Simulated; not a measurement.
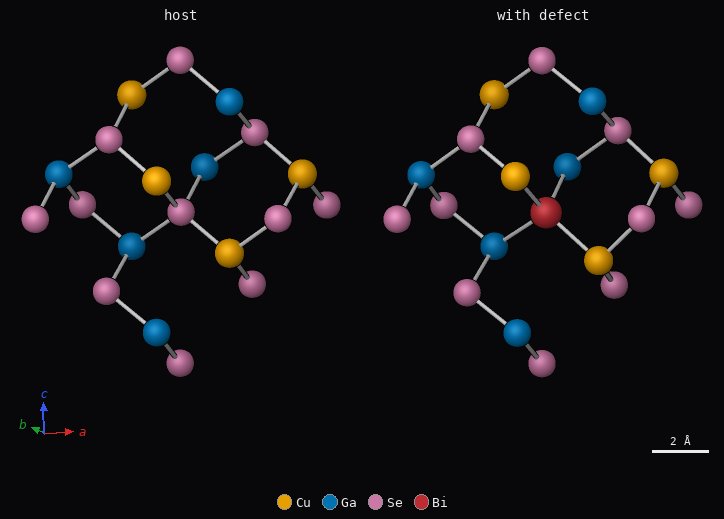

Left: perfect GaCuSe2. Right: the same region with one point defect, after relaxing the atoms in a supercell of 64 sites. Style: ball-and-stick. Shown: the atoms within 6.0 Å of one point, in a slice 4.2 Å thick across the line of sight, slightly off an axis.

All numbers below come from DFT, PBEsol, PAW, plane waves. Set-up: plane-wave cutoff 420 eV; k-point mesh 1 × 1 × 1; mesh shifted by (0.25, 0.25, 0.25); collinear spin. Fermi-Dirac smearing of 0.01 eV. The axes drawn are those of the host's conventional cell.

What kind of defect was made?

A selenium atom is replaced by bismuth.

The charge state of the cell is 0.

How does the lattice respond?

In the host the Se atom has 2 Cu at 2.38 Å, 2 Ga at 2.44 Å; the Bi atom ends with 2 Cu at 2.61 Å, 2 Ga at 2.62 to 2.63 Å. Of the host's atoms, a copper atom moves furthest from its site, by 0.41 Å. The Bi atom itself moves 0.32 Å from where it was put. The cell's net moment is 1.00 μB.

Run time: the PBEsol relaxation behind this (64 atoms in its input) needed 10 s of wall time on one NVIDIA GB200 GPU, with 8 threads of Arm Neoverse V2. The machine was shared, so the time is rough. The program was a development build.
